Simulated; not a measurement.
# From PBE to G0W0: P (aligned bilayer)

How far does one-shot GW move the PBE gap of P (aligned bilayer)?

Program: an electronic-structure code. Level of theory: PBE, then G0W0 on it, plane waves, PAW. Results are calculated unless marked as measured.

**1. The starting structure**

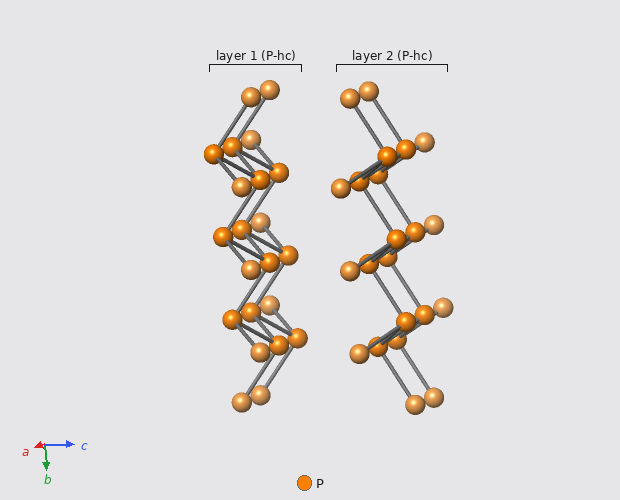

Start, viewed from the side, with the c axis across the page; phosphorus orange. 2×3×1 cells are drawn. Some periodic images of atoms are drawn too.

The cell holds 4 atoms: 4 P. Cell: a = 3.270 Å, b = 3.270 Å, c = 38.800 Å, α = 90.0°, β = 90.0°, γ = 120.0°. Regions: layer 1 (P-hc), 2 atoms (2 P); layer 2 (P-hc), 2 atoms (2 P). Vacuum lies along c.

The start is a generated structure, not a measured one. In the band run's own cell and settings the largest force is 0.08 eV/Å. The Coulomb interaction is cut off across the vacuum.

**2. Relaxing the structure**

The structure is relaxed first.

This step: DFT, PBE-D3(BJ), plane waves, PAW; PAW set soft_1.

input.yaml

```yaml
crystal:
  lattice:
    - [3.27, 0.0, 0.0]
    - [-1.635, 2.8319030704, 0.0]
    - [0.0, 0.0, 38.8]
  atoms:
    - { symbol: P, position: [0.3333333333, 0.6666666667, 0.4574742268] }
    - { symbol: P, position: [0.6666666667, 0.3333333333, 0.4255154639] }
    - { symbol: P, position: [0.6666666667, 0.3333333333, 0.5744845361] }
    - { symbol: P, position: [0.3333333333, 0.6666666667, 0.5425257732] }
  periodic: [true, true, false]
kpoints:
  mp_grid: { grid: [9, 9, 1] }
hamiltonian:
  xc: pbe
  dispersion: d3bj
  pseudopotentials: { kind: paw, paw: { folder: soft_1 } }
scf:
  occupations: { method: fermi_dirac, width: 0.02 }
relax:
  f_tol: 0.01
  max_steps: 100
```

On the command line:

```
dft run input.yaml --threads 32 --pin off --max-ram 82944MiB --backend cuda --events-out ev --progress --plain --runs-dir out --devices 1 --max-vram 78GiB
```

Numbers of over 12 decimals in the logs are rounded to 6 here.

The program printed:

```text
The last accepted step is kept in <dir> (removed where the run ends without a failure and the disk answers)
GPUs: using 1 of 1 available (devices: 1).
Engine: dft, aarch64-unknown-linux-gnu
Pseudopotentials: kind: paw
Pseudopotential: P, paw, valence charge 5, recommended cutoff 420 eV (normal), soft_1/P.paw
Functional definition: PBE
  parameter kappa = 0.804
  parameter beta = 0.066725
  exchange = pbe_x(kappa = kappa, mu = beta*pi^2/3)
  correlation = pbe_c(beta = beta)
[...]
Crystal: 4 atoms, lattice volume = 359.301 Å³
Basis set: ecut = 420 eV, 7161 PW (Γ), exchange–correlation on 48×48×540 points (8 copies of the dense FFT grid, shifted against one another)
Bands: 14, of which v1, the nominal top of the filled ones, is band 10 counted from 1 (9 counted from 0)
Symmetry: 12 space group operations
Space group: P-6m2 (ITA 187), of the structure as read, at distance tolerance 7.1e-5 Å
k-points: 12 of 81 (time reversal used)
Non-local potential: P, projectors of the file, l = 0: 2, l = 1: 2, l = 2: 1
PAW form: soft (Blöchl's): semilocal exchange-correlation on the pseudo side does not see the compensation charge
PAW one-centre angular grid: P, 110 points (default); XC on 64 Gauss nodes
Initial density: superposition of atomic densities (neutral atoms: chi_scale 0, normalization atom)
Initial wavefunctions: pseudopotential atomic-orbital guess
[...]
Functional: x = pbe(κ = 0.804, μ = 0.219515), c = pbe(β = 0.066725)
SCF iter   1: F=—  HF=-3023.713069 eV  |F-HF|=—  |Δ(HF+E_count)|=         —  Δρ=1.78e-2  dr2=8.75e-1  ethr=3.10e-3  ⟨swp⟩=15.4  Hψ=2019  notcnv=0
preconditioner: auto → Resta (q_TF=auto, 1.686 Å⁻¹)  ε∞=2.0  [insulator: Δε(μ)=0.958 eV  Ē_g=8.880 eV  σ=0.020 eV  W_gap=1.00  n_scr=20 (ndim 8)  ℏωp=8.8 eV  f_vac=0.729  D(μ)=0.00/eV (n_scr^D=0)  ε∞_Penn≈2.0  vacuum switching on, ρ_ref=5.7e-3 e/Å³]
SCF iter   2: F=—  HF=-3023.536665 eV  |F-HF|=—  |Δ(HF+E_count)|=   1.76e-1  Δρ=9.15e-3  dr2=2.26e-1  ethr=3.10e-3  ⟨swp⟩=1.5  Hψ=287  notcnv=0
[...]
SCF iter   8: F=-3023.499967 eV  HF=-3023.499967 eV  |F-HF|=3.17e-7  |Δ(HF+E_count)|=   2.00e-5  Δρ=1.18e-5  dr2=6.44e-7  ethr=1.25e-8  ⟨swp⟩=6.1  Hψ=1145  notcnv=0
SCF 1 converged in 8 iterations: F = -3023.499967 eV  dr2 = 6.44e-7
  greatest PAW one-centre occupation: 0.818 electrons in one spin orbital (limit 2), on the P atom at site 3 (counted from 0), in its partial waves of l = 0
relax step   1: F+E_penalty+E_count = -3023.49996677 eV  Δ(F+E_penalty+E_count) = +0.000e0 eV  max|allowed force component| = 2.880e-1 eV/Å  Δτ_max = 0.0000 Å  (8 SCF iters, dr2 threshold 2.50e-6 eV, accepted)
[...]
relax step   2: F+E_penalty+E_count = -3023.58046554 eV  Δ(F+E_penalty+E_count) = -8.050e-2 eV  max|allowed force component| = 1.270e-1 eV/Å  Δτ_max = 0.1959 Å  (7 SCF iters, dr2 threshold 5.18e-6 eV, accepted)
[...]
relax step   3: F+E_penalty+E_count = -3023.58665316 eV  Δ(F+E_penalty+E_count) = -6.188e-3 eV  max|allowed force component| = 1.217e-1 eV/Å  Δτ_max = 0.0597 Å  (6 SCF iters, dr2 threshold 1.01e-6 eV, accepted)
[...]
relax step   4: F+E_penalty+E_count = -3023.58751532 eV  Δ(F+E_penalty+E_count) = -8.622e-4 eV  max|allowed force component| = 1.626e-1 eV/Å  Δτ_max = 0.0554 Å  (6 SCF iters, dr2 threshold 2.88e-6 eV, accepted)
[...]
relax step   5: F+E_penalty+E_count = -3023.58913832 eV  Δ(F+E_penalty+E_count) = -1.623e-3 eV  max|allowed force component| = 1.380e-3 eV/Å  Δτ_max = 0.0128 Å  (4 SCF iters, dr2 threshold 2.43e-5 eV, accepted)
[...]
relax step   6: F+E_penalty+E_count = -3023.58914025 eV  Δ(F+E_penalty+E_count) = -1.929e-6 eV  max|allowed force component| = 2.280e-3 eV/Å  Δτ_max = 0.0000 Å  (5 SCF iters, accepted)
SCF converged after 5 iterations
Free energy (F): -3023.589140 eV
Harris-Foulkes:  -3023.589140 eV  (|F-HF|=1.95e-9)
Internal energy: -3023.589140 eV  (E = F + TS)
E sigma→0 (E₀):  -3023.589140 eV
Fermi energy:    -5.121923 eV
--- Per-component energies (eV) ---
  E_band       = -227.888261
  E_kinetic    = 271.047658
  E_local      = -26137.621207  (includes V_loc(G=0)·N_el)
  E_nonlocal   = 130.716266
  E_hartree    = 12889.896564
  E_xc         = -289.329744
  E_vxc        = -240.972049  (∫ρ·V_xc dr)
  E_paw        = -2232.663856  (= ΣΔE_a)
  E_vpaw       = -30.855229  (= ΣTr[D̂ρ^β])
  E_aug_tail   = -0.000001  (compensation charges beyond the density's cutoff)
  E_ewald      = 12345.345188
  E_disp       = -0.980009  (pairwise vdW)
  E_smearing   = -0.000000  (= −TS)
  E_closure    = -0.000000  (closes the sum)
  Σ components = -3023.589140   (vs F -3023.589140, Δ=0.00e0)
--- Forces (eV/Å), atoms counted from 1 ---
  atom   1  P      0.00000000     0.00000000    -0.00228041
  atom   2  P      0.00000000    -0.00000000    -0.00009220
  atom   3  P      0.00000000    -0.00000000     0.00009220
  atom   4  P      0.00000000     0.00000000     0.00228041
  max |Σ_I F_I| component: 1.85e-16 eV/Å
--- Relaxed structure (6 steps of the walk, 6 accepted, 0 SCFs on fresh bases) ---
  F+E_penalty+E_count = -3023.58914025 eV   max|allowed force component| = 2.280e-3 eV/Å
  cell:  # Å, volume = 359.3005 Å³
    - [3.270000, 0.0, 0.0]
    - [-1.635000, 2.831903, 0.0]
    - [0.0, 0.0, 38.8]
  atoms:
    - { symbol: P, position: [0.333333, 0.666667, 0.449561] }
    - { symbol: P, position: [0.666667, 0.333333, 0.417552] }
    - { symbol: P, position: [0.666667, 0.333333, 0.582448] }
    - { symbol: P, position: [0.333333, 0.666667, 0.550439] }
```

It took 2.4 s on 1 × NVIDIA GB200 (shared by 2 runs) with 32 threads of Arm Neoverse V2, shared host; peak memory 1.1 GiB; 6.5 s of CPU time.

Relaxation path:

```
step  energy less that of the first step (eV)  largest force component (eV/Å)
   1                                   0.0000                          0.2880
   2                                  -0.0805                          0.1270
   3                                  -0.0867                          0.1217
   4                                  -0.0875                          0.1626
   5                                  -0.0892                          0.0014
   6                                  -0.0892                          0.0023
```

Forces are held to the 12 operations that the run works with; a distortion that breaks them can't arise in this run.

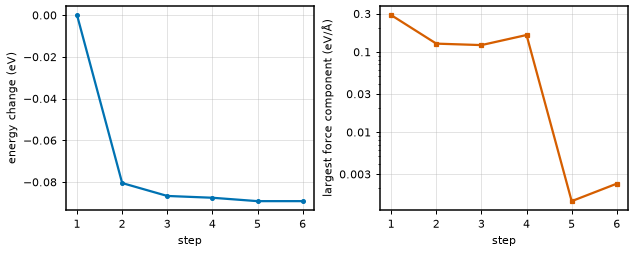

Energy and largest force along the relaxation.

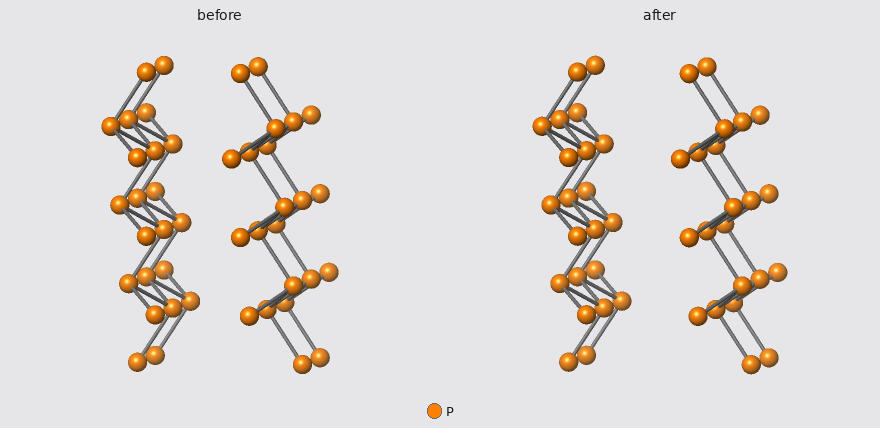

The structure before and after the relaxation, drawn at the same scale.

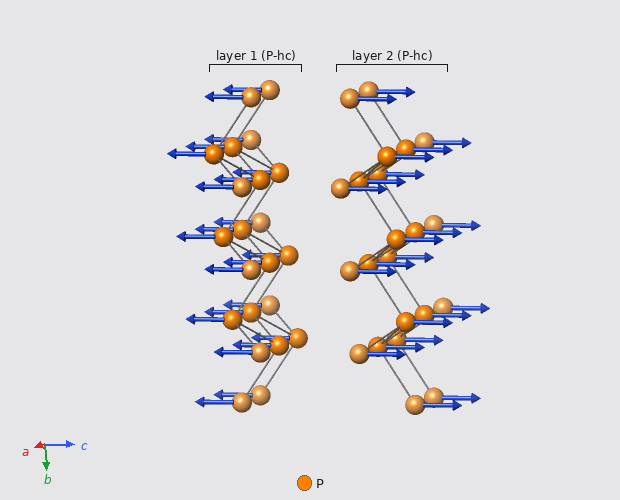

Displacements in the relaxation, exaggerated; the longest in the cell stands for 0.31 Å. 2×3×1 cells are drawn. Some periodic images of atoms are drawn too.

The atoms that moved most (Å):

```
atom     dx     dy      dz  length
  P2  0.000  0.000  -0.309   0.309
  P3  0.000  0.000   0.309   0.309
  P1  0.000  0.000  -0.307   0.307
  P4  0.000  0.000   0.307   0.307
```

The relaxed structure:

```cif
data_structure
_symmetry_space_group_name_H-M 'P 1'
_symmetry_Int_Tables_number 1
_cell_length_a 3.2700
_cell_length_b 3.2700
_cell_length_c 38.8000
_cell_angle_alpha 90.000
_cell_angle_beta 90.000
_cell_angle_gamma 120.000
_cell_volume 359.30
loop_
_atom_site_label
_atom_site_type_symbol
_atom_site_fract_x
_atom_site_fract_y
_atom_site_fract_z
_atom_site_occupancy
P1 P 0.33333 0.66667 0.44956 1
P2 P 0.66667 0.33333 0.41755 1
P3 P 0.66667 0.33333 0.58245 1
P4 P 0.33333 0.66667 0.55044 1
```

**3. Bands along the symmetry lines**

Levels along a band path and on the mesh show where this functional puts the band edges.

This step: DFT, PBE, plane waves, PAW; PAW set soft_1.

The cell differs from the one that the last finished run ended in (c 38.800 → 36.000 Å).

input.yaml

```yaml
crystal:
  lattice:
    - [3.27, 0.0, 0.0]
    - [-1.635, 2.8319030704, 0.0]
    - [0.0, 0.0, 36.0]
  atoms:
    - { symbol: P, position: [0.3333333333, 0.6666666667, 0.4456381787] }
    - { symbol: P, position: [0.6666666667, 0.3333333333, 0.4111397923] }
    - { symbol: P, position: [0.6666666667, 0.3333333333, 0.5888602077] }
    - { symbol: P, position: [0.3333333333, 0.6666666667, 0.5543618213] }
  periodic: [true, true, false]
kpoints:
  mp_grid: { grid: [6, 6, 1] }
  band_path:
    path:
      - [0, 0, 0]
      - [0.5, 0, 0]
      - [0.3333333333333, 0.3333333333333, 0]
      - [0, 0, 0]
    npoints: 10
hamiltonian:
  xc: pbe
  pseudopotentials: { kind: paw, paw: { folder: soft_1 } }
scf:
  occupations: { method: fermi_dirac, width: 0.02 }
  n_extra_bands: 5
output:
  eigenvalues: true
  forces: true
  stress: true
```

The program printed:

```text
[...]
GPUs: using 1 of 1 available (devices: 1).
[...]
device memory: the entry about to start is reckoned to put 6.7 GiB on a device that reports 122.3 GiB free (of which the cap on the GPU budget leaves the run 78.0 GiB)
GPU FFT provider: cuFFT
GPU libraries: cuBLAS 13.8.1, cuFFT 12.4.0, cuSOLVER 12.3.2
GPU matrix products: emulated (plane waves: as basis.precision tells), large ones in fixed point in workspaces of 1.00 GiB
Crystal: 4 atoms, lattice volume = 333.372 Å³
Basis set: ecut = 420 eV, 6625 PW (Γ), exchange–correlation on 48×48×486 points (8 copies of the dense FFT grid, shifted against one another)
Bands: 15, of which v1, the nominal top of the filled ones, is band 10 counted from 1 (9 counted from 0)
Symmetry: 12 space group operations
[...]
k-points: 7 of 36 (time reversal used)
[...]
GPU buffer pool allocated for 139968 grid points (all kernels)
GPU transforms: local potential and band sums: pruned to the plane-wave sphere, on 24×24×243
[...]
SCF iter   1: F=—  HF=-3022.771244 eV  |F-HF|=—  |Δ(HF+E_count)|=         —  Δρ=1.87e-2  dr2=8.81e-1  ethr=3.10e-3  ⟨swp⟩=15.1  Hψ=1274  notcnv=0
[...]
SCF iter   9: F=-3022.561739 eV  HF=-3022.561739 eV  |F-HF|=1.17e-8  |Δ(HF+E_count)|=   1.97e-8  Δρ=1.70e-6  dr2=2.02e-8  ethr=5.00e-10  ⟨swp⟩=15.7  Hψ=730  notcnv=0
SCF 1 converged in 9 iterations: F = -3022.561739 eV  dr2 = 2.02e-8
[...]
NSCF: frozen V_eff on 31 k-points, pencils in batches of 32, up to order 68
SCF converged after 9 iterations
Free energy (F): -3022.561739 eV
[...]
Internal energy: -3022.561739 eV  (E = F + TS)
E sigma→0 (E₀):  -3022.561739 eV
Fermi energy:    -5.120402 eV
[...]
--- Forces (eV/Å), atoms counted from 1 ---
  atom   1  P      0.00000000    -0.00000000    -0.08347138
  atom   2  P      0.00000000     0.00000000    -0.01780774
  atom   3  P      0.00000000     0.00000000     0.01780774
  atom   4  P      0.00000000    -0.00000000     0.08347138
  max |Σ_I F_I| component: 1.11e-16 eV/Å
--- 2D stress c σ (N/m, compression-positive) ---
        1.072347      -0.000000       0.000000
        0.000000       1.072347       0.000000
        0.000000       0.000000       0.000000
  P = ½ c Tr σ = 1.0723 N/m
--- Band table (eV; the first three rows and the last of 7) ---
  k-point 0: bands = [... 6 lower, -6.2759, -6.2654, -6.2654, -6.1070, -2.3564, -2.2842, -2.2575, -2.2575, ... 1 higher]
  k-point 1: bands = [... 6 lower, -7.0693, -7.0574, -6.7750, -5.9161, -3.2748, -3.1873, -1.3069 (-1.3069°), -1.2527, ... 1 higher]
  k-point 2: bands = [... 6 lower, -8.0724, -8.0596, -6.6805, -6.2151, -4.3807, -4.0898, -2.2825, -1.8055, ... 1 higher]
  k-point 6: bands = [... 6 lower, -8.1638, -7.9395, -7.8676, -7.6750, -4.1818, -3.8728, -1.0364, -0.9584, ... 1 higher]
  ° read free of the cell's end (the report's vacuum.weakly_bound_levels)
```

Elapsed: 1.9 s, on 1 × NVIDIA GB200 (shared by 2 runs) with 32 threads; peak memory 1.1 GiB; 5.5 s of CPU time.

In the SCF lines HF is the Harris–Foulkes energy and dr2 the Hartree energy of the density residual, in eV; the loop may stop once dr2 is under the threshold and the program's other checks hold. Hψ counts applications of the Hamiltonian.

This step gave:

```
filled bands                    : 10
gap                             : 1.437 eV
valence top at                  : k = (0.133, 0.133, 0.000)
conduction bottom at            : k = (0.350, 0.000, 0.000)
least direct gap                : 1.725 eV
cell height                     : 36.00 Å
thickness between outer atoms   : 6.398 Å
ionisation potential (top face) : 5.831 eV
electron affinity (top face)    : 4.394 eV
```

Over mesh and path the gap is 1.437 eV, from k = (0.133, 0.133, 0.000) to k = (0.350, 0.000, 0.000). The least direct gap found is 1.725 eV, at k = (0.300, 0.000, 0.000). On the 6×6×1 mesh alone the same run gives 1.481 eV, so that mesh misses an edge of PBE: 1.481 − 1.437 = +0.044 eV.

Electronic bands along the path, in eV, zero at the top of the highest nominally filled band:

```
point  band 7  band 8  band 9  band 10  band 11  band 12  band 13  band 14
    Γ   -0.44   -0.43   -0.43    -0.28     3.47     3.55     3.57     3.57
    M   -2.62   -2.60   -1.88    -1.55     1.61     1.72     2.83     3.56
    K   -2.33   -2.11   -2.04    -1.84     1.65     1.96     4.79     4.87
    Γ   -0.44   -0.43   -0.43    -0.28     3.47     3.55     3.57     3.57
```

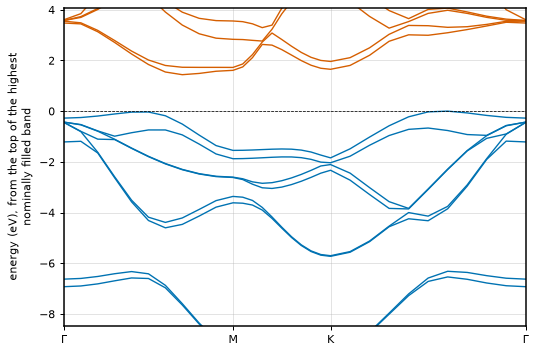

Electronic bands along the path; lines of filled and empty bands in two colours.

[end of part 1 of 2]

[Paths, hosts, dates, memory and timing lines, banners, echoed tables and standing remarks are left out of the program output.]

[Logs are printed without paths, hosts, clocks, repeated set-up lines and the standing remarks that a program may print on its own settings, such as how far it seeks lower states.]

[Runs of the session that timed out or met a known fault of the program may be left out.]

[Cells called generated may have been cut or substituted from an entry of the Crystallography Open Database or the Materials Project.]

[Hosts, paths, dates, database ids (printed as entryN), source tags and the programs' standing remarks are cut or masked in the printed files.]
